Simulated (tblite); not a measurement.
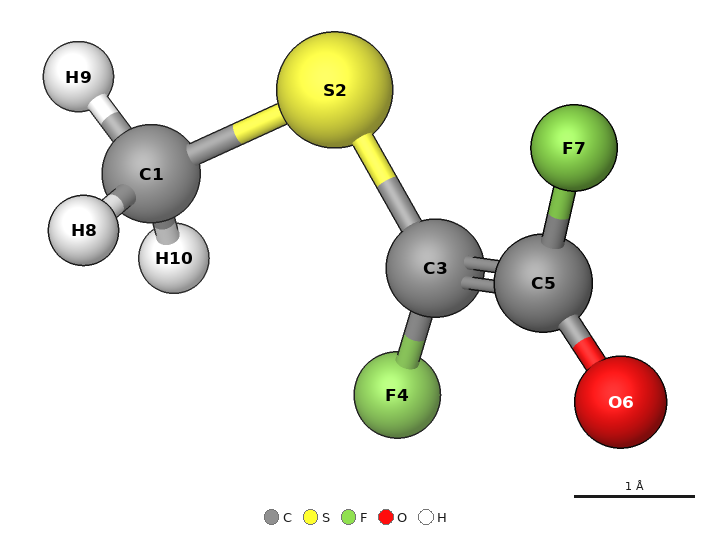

The atoms are numbered. The species has charge −1 and is a spin singlet. Geometry: a distorted geometry made from a computed force field or distance geometry start structure, not a minimum.

Give the bond lengths.

```
  bond  length (Å)   order
 C1–S2       1.801  single
 C1–H8       1.086  single
 C1–H9       1.096  single
C1–H10       1.082  single
 S2–C3       1.758  single
 C3–F4       1.360  single
 C3–C5       1.351  double
 C5–O6       1.254  single
 C5–F7       1.353  single
```
